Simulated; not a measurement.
# B4O3: what a guessed cell relaxes into

Where does this trial cell of B4O3 go when cell and atoms are let free?

Computed with an electronic-structure code (DFT PBE, scalar-relativistic, plane waves, PAW, unless a step's input says otherwise).

### Step 1. The system as given

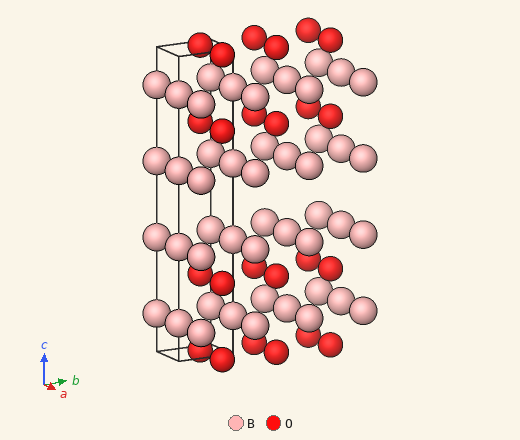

The starting structure, seen slightly off an axis (boron pink, oxygen red). 2×3×1 cells are drawn. Atoms on the faces are drawn again on the opposite ones.

Structure file:

```
CELL_PARAMETERS angstrom
2.41065 0.00000 0.00000
-1.20532 2.08768 0.00000
0.00000 0.00000 9.44974
ATOMIC_POSITIONS crystal
B 0.00000 0.00000 0.62500
B 0.00000 0.00000 0.87500
B 0.00000 0.00000 0.12500
B 0.00000 0.00000 0.37500
O 0.33333 0.66667 0.75000
O 0.33333 0.66667 0.00000
O 0.33333 0.66667 0.25000
```

A structure generator made this guess: ordered vacancies on the anion sites of tungsten carbide (P-6m2, No. 187). Lengths come from tabulated atomic sizes and are only a guess.

### Step 2. Probe: one point on a coarse mesh

The input, input.yaml:

```yaml
crystal:
  lattice:
    - [2.41064679, 0.0, 0.0]
    - [-1.2053234, 2.08768136, 0.0]
    - [0.0, 0.0, 9.44973544]
  atoms:
    - { symbol: B, position: [0.0, 0.0, 0.625] }
    - { symbol: B, position: [0.0, 0.0, 0.875] }
    - { symbol: B, position: [0.0, 0.0, 0.125] }
    - { symbol: B, position: [0.0, 0.0, 0.375] }
    - { symbol: O, position: [0.33333333, 0.66666667, 0.75] }
    - { symbol: O, position: [0.33333333, 0.66666667, 0.0] }
    - { symbol: O, position: [0.33333333, 0.66666667, 0.25] }
basis:
  ecutwfc: 420
kpoints:
  mp_grid: { grid: [9, 9, 2] }
hamiltonian:
  xc: pbe
scf:
  occupations: { method: gaussian, width: 0.1 }
  lower_state_search: "off"
output:
  forces: true
  stress: true
  eigenvalues: true
```

On the command line:

```bash
> dft run input.yaml --threads 1 --pin off --max-ram 2048MiB --backend cpu --events-out ev --progress --plain --runs-dir out
```

Log, shortened:

```text
[...]
SCF converged after 6 iterations
Free energy (F): -2310.679909 eV
[...]
E sigma→0 (E₀):  -2310.674246 eV
Entropy (-TS):   -0.011326 eV (-1.618 meV/atom)
Fermi energy:    12.393974 eV
[...]
--- Forces (eV/Å), atoms counted from 1 ---
  atom   1  B     -0.00000000    -0.00000000    -2.84993241
  atom   2  B     -0.00000000     0.00000000    -0.86248523
  atom   3  B     -0.00000000     0.00000000     0.86248523
  atom   4  B     -0.00000000    -0.00000000     2.84993241
  atom   5  O      0.00000000     0.00000000     1.29683223
  atom   6  O      0.00000000     0.00000000     0.00000000
  atom   7  O      0.00000000     0.00000000    -1.29683223
[...]
--- Stress (GPa, compression-positive) ---
        4.645161      -0.000000       0.000000
       -0.000000       4.645161      -0.000000
        0.000000      -0.000000      27.335029
  P = ⅓ Tr σ = 12.2085 GPa (122.085 kbar)
--- Band table (eV; the first three rows and the last of 24) ---
  k-point 0: bands = ["-14.1368", "-13.1484", "-12.4161", "-2.8118", "-0.9711", "2.3620", "4.5539", "6.8706", "6.8706", "7.5168", "7.5168", "7.7750", "7.7750", "9.7972", "11.2204", "14.6331", "14.9321", "18.2383", "18.5142", "18.5142", "18.7232"]
[...]
```

Run time: 2.7 s. Hardware: 1 thread of Arm Neoverse V2, shared host; peak memory 0.3 GiB.

From the probe: pressure 12.2 GPa, largest force 2.85 eV/Å, gap on this mesh none (metal). A guess like this is first relaxed loosely on the coarse mesh.

(Continued in part 2 of 4.)
